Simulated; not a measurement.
# CH₂GaO (doublet): what the fields show

The calculation's input:

```
crystal:
  periodic: [false, false, false]
  atoms:
    - {symbol: C, position_ang: [0.283253, 0.280444, 0.266842]}
    - {symbol: Ga, position_ang: [-1.497689, -2.033807, -0.878382]}
    - {symbol: O, position_ang: [-0.461864, -0.687121, -0.212991]}
    - {symbol: H, position_ang: [-0.113809, 1.301199, 0.294107]}
    - {symbol: H, position_ang: [1.291127, 0.052337, 0.630853]}
basis:
  gaussian:
    orbitals: def2-TZVPD
magnetization:
  spin_polarized: true
  initial_magnetization: 1
hamiltonian:
  xc: pbe0
output: {forces: true, orbitals: {seedname: orbitals}}
```

Run with:

```sh
dft run input.yaml --threads 1 --pin off --max-ram 2610MiB --events-out events.jsonl --progress --plain --runs-dir runs
```

Geometry: PBE0-D3(BJ)/def2-SVP.

These are results of isolated molecule in a Gaussian basis; Kohn-Sham density functional theory, functional PBE0, not measurements.

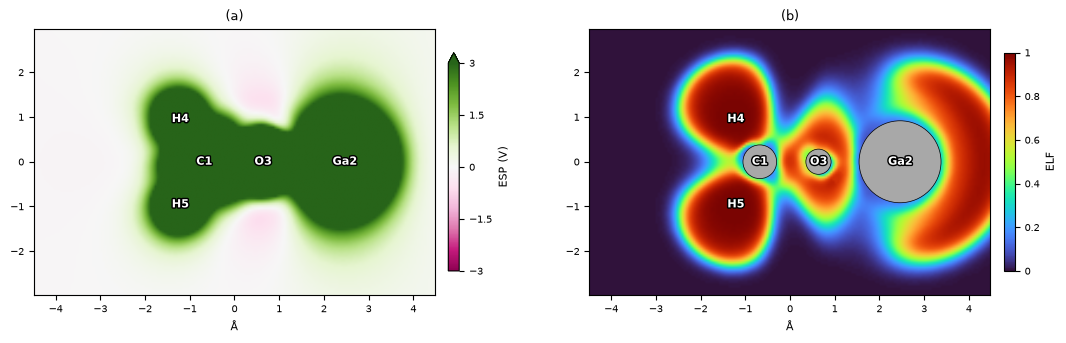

Figure 1. (a) electrostatic potential; (b) ELF on the molecular plane. Grey discs cover the atomic cores in the ELF map.

Describe what can be read from this map.

- The section cuts through C, Ga, O and H sites.
- C–O (1.31 Å): the ELF peaks at about 0.85 between the atoms; a polar covalent bond.
- Ga–O (1.82 Å): the ELF peaks at about 0.80 in the valence shell of O, 0.5 Å from its nucleus, and is about 0.15 at the midpoint.
- C–H (1.10 Å): the ELF climbs to about 1 towards the hydrogen, as it does in any bond to H (a covalent bond by its length).
- The ELF also peaks beside O3, away from the bonds: non-bonding electrons, paired or unpaired.
- In this plane, outside the dense part of the molecule, the potential is most negative (−0.6 V) near O3.

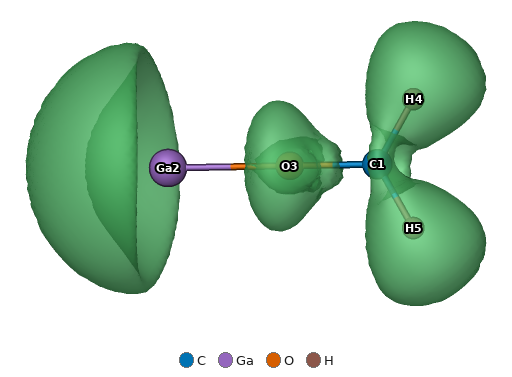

Figure 2. Isosurface of the ELF at 0.75 (green), seen at a tilt. Core shells and regions of very low density are left out.

Describe the localisation domains.

The ELF exceeds this value in one region on O in which the atom's valence shell and bonds are merged, one lobe on Ga, pointing away from the bonds (non-bonding electrons) and one joined region spread over several atoms (C, H), in which their bonds and any lone pairs are merged.

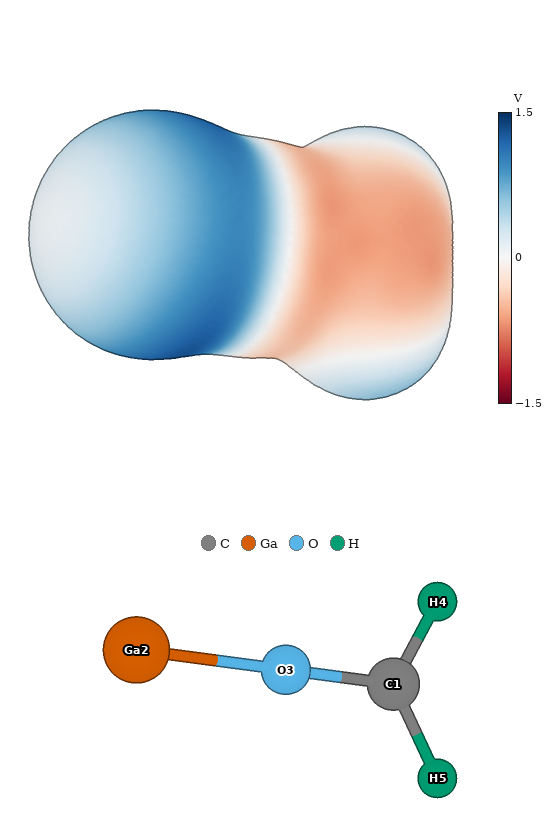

Figure 3. The electrostatic potential painted on the density surface at 0.002 e/bohr³, seen at a tilt; red is negative and blue positive. The bare structure is drawn below in the same view.

Where is the surface potential most negative and most positive?

The most negative region (about −0.6 V) lies over C1 and O3, the most positive (about +1.3 V) over Ga2.

Timing: the run behind this (5 atoms in its input) needed 8.4 s on one thread of Arm Neoverse V1. The host was shared, and the program was a development build.
